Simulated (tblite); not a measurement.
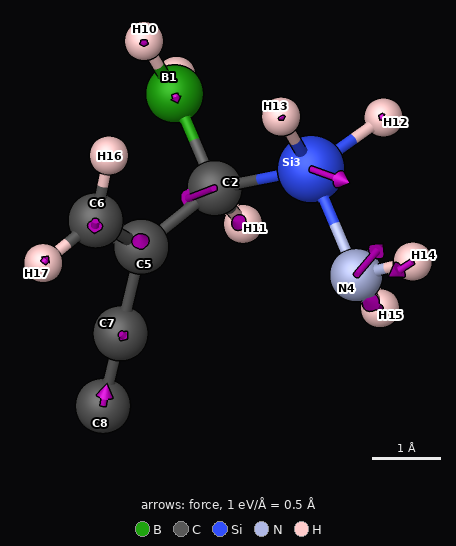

Starting geometry of C$_{5}$H$_{9}$BNSi (multiplicity 2) with the computed forces as purple arrows. A ball-and-stick model, seen at a tilt.

Computed with tblite 0.8.0, GFN2-xTB geometry optimisation, gas phase. 

### Is this structure relaxed? If not, where do the atoms go?

It isn't relaxed: the largest force vector, on a C atom, is 2.19 eV/Å. The final displacements have little in common with the starting forces (cosine between the two patterns 0.23). An H atom moves most after the best rigid fit: 0.93 Å. By element the largest moves are H 0.93 Å, C 0.42 Å, N 0.26 Å, Si 0.18 Å, B 0.07 Å. Near-neighbour distances that change, for instance: C–Si 1.859 → 1.940 Å, N–Si 1.786 → 1.714 Å, B–C 1.596 → 1.543 Å, H–N 1.052 → 1.008 Å. Bond angles that change, for instance: Si–N–H 106.0° → 121.4°, C–C–C 179.2° → 165.1°, Si–N–H 107.7° → 121.2°. Among other motions, groups turn about B–C by about 40°. The energy falls by 49.8 kJ/mol in 102 geometry steps.

The GFN2-xTB geometry optimisation behind this (17 atoms in its input) took 0.64 s on one thread of Arm Neoverse V2, with a peak memory of 0.18 GiB. The host was shared with other jobs.
